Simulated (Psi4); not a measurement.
# Si2H5OF (SMILES O[SiH](F)[SiH3]): B3LYP/6-31G(d) (spherical functions)

What is the vertical singlet–triplet gap of Si2H5OF at B3LYP/6-31G* (spherical functions)? 

Program for the calculation: Psi4 1.11.

3 further runs of the same task are left out: 3 that didn't finish.

## 1. The structure to begin with

The species is Si2H5OF (9 atoms), meant as a singlet with charge 0. As SMILES, `O[SiH](F)[SiH3]`. Geometry: relaxed at PBE0-D4/def2-TZVP. This is one conformer, not always the lowest.

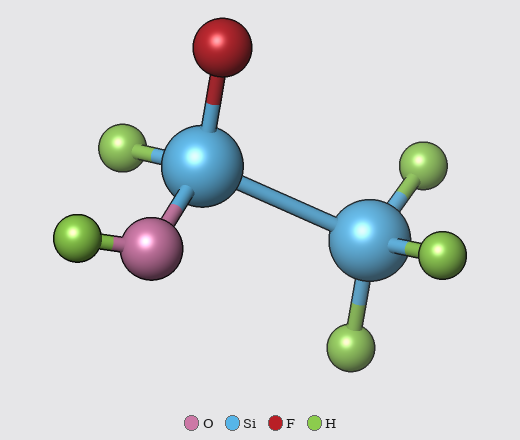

Viewed from a chosen angle; oxygen pink, silicon blue, fluorine red, hydrogen green.

## 2. A single-point energy at B3LYP/6-31G(d) (spherical functions)

The input, input.json:

```json
{
 "schema_name": "qcschema_input",
 "schema_version": 1,
 "molecule": {
  "schema_name": "qcschema_molecule",
  "schema_version": 2,
  "symbols": ["O", "Si", "F", "Si", "H", "H", "H", "H", "H"],
  "geometry": [-0.7417175, -1.15424472, 3.34122476, -1.57130727, -0.30349002, 0.48698242, -3.35539771, 2.14257148, 0.60357852, 2.14483915, 0.70127736, -1.68506879, -1.98515729, -1.90030859, 4.42762831, -3.14563811, -2.29677313, -0.71922976, 1.50932426, 1.6262983, -4.26171036, 3.74487026, -1.59719652, -1.91599332, 3.56742498, 2.69399356, -0.30953714],
  "molecular_charge": 0,
  "molecular_multiplicity": 1,
  "fix_symmetry": "c1",
  "fix_com": true,
  "fix_orientation": true
 },
 "driver": "energy",
 "model": {
  "method": "b3lyp",
  "basis": "6-31G*"
 },
 "keywords": {
  "puream": true,
  "e_convergence": 1e-09,
  "d_convergence": 1e-08,
  "scf_type": "pk",
  "dft_radial_points": 99,
  "dft_spherical_points": 590,
  "scf_properties": ["MULLIKEN_CHARGES", "DIPOLE", "WIBERG_LOWDIN_INDICES"]
 }
}
```

The run is started by

```console
$ psi4 --qcschema input.json -n 1 --memory 2200MB
```

stdout:

```text
[...]
  Running in c1 symmetry.
[...]
  Nuclear repulsion =  227.836453994188162
[...]
  Multiplicity = 1
[...]
  Nalpha       = 25
  Nbeta        = 25
[...]
    Number of basis functions: 74
[...]
   @RKS iter   1:  -756.94152027527616   -4.26205e-01   9.71629e-03 ADIIS/DIIS
[...]
   @RKS iter  11:  -757.14411307577052   -1.36424e-12   5.74371e-09 DIIS
[...]
    Orbital Energies [Eh]
    ---------------------
    Doubly Occupied:
       1A    -66.171133     2A    -66.105252     3A    -24.677468
       4A    -19.156357     5A     -5.324187     6A     -5.273349
       7A     -3.684323     8A     -3.682508     9A     -3.680807
      10A     -3.630783    11A     -3.630730    12A     -3.630483
      13A     -1.175065    14A     -1.018259    15A     -0.589494
      16A     -0.534028    17A     -0.503848    18A     -0.446868
      19A     -0.432803    20A     -0.405473    21A     -0.363008
      22A     -0.354995    23A     -0.353025    24A     -0.338444
      25A     -0.291491
[...]
  @RKS Final Energy:  -757.14411307577052
   => Energetics <=
    Nuclear Repulsion Energy =            227.8364539941881617
    One-Electron Energy =               -1502.8068003055593636
    Two-Electron Energy =                 568.5866138938455379
    DFT Exchange-Correlation Energy =     -50.7603806582448200
    Empirical Dispersion Energy =           0.0000000000000000
    VV10 Nonlocal Energy =                  0.0000000000000000
    Total Energy =                       -757.1441130757705196
[...]
 Multipole Moments:
 ------------------------------------------------------------------------------------
     Multipole            Electronic (a.u.)      Nuclear  (a.u.)        Total (a.u.)
 ------------------------------------------------------------------------------------
 L = 1.  Multiply by 2.5417464519 to convert [e a0] to [Debye]
 Dipole X            :         24.2168292          -24.4120490           -0.1952198
 Dipole Y            :        -14.7033175           14.1442219           -0.5590956
 Dipole Z            :        -12.4363927           12.6099533            0.1735606
 Magnitude           :                                                    0.6171077
[...]
  Mulliken Charges: (a.u.)
   Center  Symbol    Alpha    Beta     Spin     Total
       1     O     4.35193  4.35193  0.00000 -0.70387
       2    SI     6.57119  6.57119  0.00000  0.85763
       3     F     4.69432  4.69432  0.00000 -0.38865
       4    SI     6.96192  6.96192  0.00000  0.07617
       5     H     0.28277  0.28277  0.00000  0.43446
       6     H     0.56129  0.56129  0.00000 -0.12259
       7     H     0.52732  0.52732  0.00000 -0.05464
       8     H     0.52772  0.52772  0.00000 -0.05545
       9     H     0.52153  0.52153  0.00000 -0.04306
   Total alpha = 25.00000, Total beta = 25.00000, Total charge =  0.00000
[...]
```

The result, in JSON:

```text
{
 "driver": "energy",
 "model": {
  "method": "b3lyp",
  "basis": "6-31G*"
 },
 "success": true,
 "return_result": -757.1441130757705,
 "properties": {
  "calcinfo_nbasis": 74,
  "calcinfo_nmo": 74,
  "calcinfo_nalpha": 25,
  "calcinfo_nbeta": 25,
  "calcinfo_natom": 9,
  "nuclear_repulsion_energy": 227.83645399418816,
  "return_energy": -757.1441130757705,
  "scf_one_electron_energy": -1502.8068003055594,
  "scf_two_electron_energy": 568.5866138938455,
  "scf_xc_energy": -50.76038065824482,
  "scf_dipole_moment": [-0.1952197744209414, -0.559095603000701, 0.1735606401501677],
  "scf_total_energy": -757.1441130757705,
  "scf_iterations": 11
 }
}
```

Wall time 21 s (1 thread of Intel Xeon Platinum 8259CL at 2.50GHz (Skylake/Cascade Lake), shared host); peak memory 1.1 GiB.

## 3. The triplet at the same level

The input, calc.py:

```python
import psi4

psi4.set_memory('2200 MB')
psi4.set_num_threads(1)
psi4.core.set_output_file('psi4.out', False)

m = psi4.geometry("""
0 3
O     -0.392500    -0.610800     1.768100
Si    -0.831500    -0.160600     0.257700
F     -1.775600     1.133800     0.319400
Si     1.135000     0.371100    -0.891700
H     -1.050500    -1.005600     2.343000
H     -1.664600    -1.215400    -0.380600
H      0.798700     0.860600    -2.255200
H      1.981700    -0.845200    -1.013900
H      1.887800     1.425600    -0.163800
symmetry c1
no_reorient
no_com
""")

psi4.set_options({
    'basis': '6-31G*',
    'reference': 'uks',
    'puream': True,
    'e_convergence': 1e-09,
    'd_convergence': 1e-08,
    'scf_type': 'pk',
    'dft_radial_points': 99,
    'dft_spherical_points': 590,
    'maxiter': 100,
})

e = psi4.energy("b3lyp", molecule=m)
print(f'total energy {e:.8f} hartree = {e * 27.211386:.5f} eV')
```

The run is started by

```console
$ python calc.py
```

psi4.out:

```text
[...]
  Running in c1 symmetry.
[...]
  Nuclear repulsion =  227.836453995710258
[...]
  Multiplicity = 3
[...]
  Nalpha       = 26
  Nbeta        = 24
[...]
    Number of basis functions: 74
[...]
   @UKS iter   1:  -756.69362789483455   -1.78312e-01   9.78020e-03 ADIIS/DIIS
[...]
   @UKS iter  22:  -756.90241666384497   -5.34328e-12   9.63298e-09 DIIS
[...]
   @S^2 Observed:                2.002871411E+00
[...]
    Orbital Energies [Eh]
    ---------------------
    Alpha Occupied:
       1A    -66.202417     2A    -66.150591     3A    -24.694622
       4A    -19.159366     5A     -5.353078     6A     -5.313036
       7A     -3.715155     8A     -3.710798     9A     -3.710191
      10A     -3.676175    11A     -3.669070    12A     -3.667926
      13A     -1.191465    14A     -1.023042    15A     -0.619016
      16A     -0.554642    17A     -0.519967    18A     -0.471686
      19A     -0.450306    20A     -0.424256    21A     -0.378084
      22A     -0.375352    23A     -0.372513    24A     -0.348550
      25A     -0.341935    26A     -0.063099
    Alpha Virtual:
[...]
  @UKS Final Energy:  -756.90241666384497
   => Energetics <=
    Nuclear Repulsion Energy =            227.8364539957102579
    One-Electron Energy =               -1501.5891227800643719
    Two-Electron Energy =                 567.5485674490811334
    DFT Exchange-Correlation Energy =     -50.6983153285718444
    Empirical Dispersion Energy =           0.0000000000000000
    VV10 Nonlocal Energy =                  0.0000000000000000
    Total Energy =                       -756.9024166638449742
[...]
 Multipole Moments:
 ------------------------------------------------------------------------------------
     Multipole            Electronic (a.u.)      Nuclear  (a.u.)        Total (a.u.)
 ------------------------------------------------------------------------------------
 L = 1.  Multiply by 2.5417464519 to convert [e a0] to [Debye]
 Dipole X            :         24.2765841          -24.4120490           -0.1354649
 Dipole Y            :        -14.7083634           14.1442221           -0.5641413
 Dipole Z            :        -12.5942940           12.6099535            0.0156595
 Magnitude           :                                                    0.5803890
[...]
```

The script printed:

```text
total energy -756.90241666 hartree = -20596.36382 eV
```

Wall time 53 s (1 thread of Intel Xeon Platinum 8259CL at 2.50GHz (Skylake/Cascade Lake), shared host); peak memory 1.1 GiB.

## 4. Results

Level: B3LYP/6-31G* (spherical functions).

| quantity | value |
| --- | --- |
| singlet: total energy | -757.14411 Eh |
| singlet: dipole moment | 1.57 D |
| singlet: HOMO energy | -7.93 eV |
| singlet: LUMO energy | 0.12 eV |
| singlet: HOMO–LUMO gap | 8.05 eV |
| triplet: total energy | -756.90242 Eh |
| triplet: dipole moment | 1.48 D |
| triplet: HOMO energy (highest over α and β) | -1.72 eV |
| triplet: ⟨S²⟩ | 2.003 |
| vertical energy of the triplet above the singlet | 6.577 eV |

**Reading.** At this shape the triplet lies 6.58 eV (152 kcal/mol) above the singlet. Mulliken charges (singlet) run from -0.70 on O1 to +0.86 on Si2; they depend strongly on the basis.
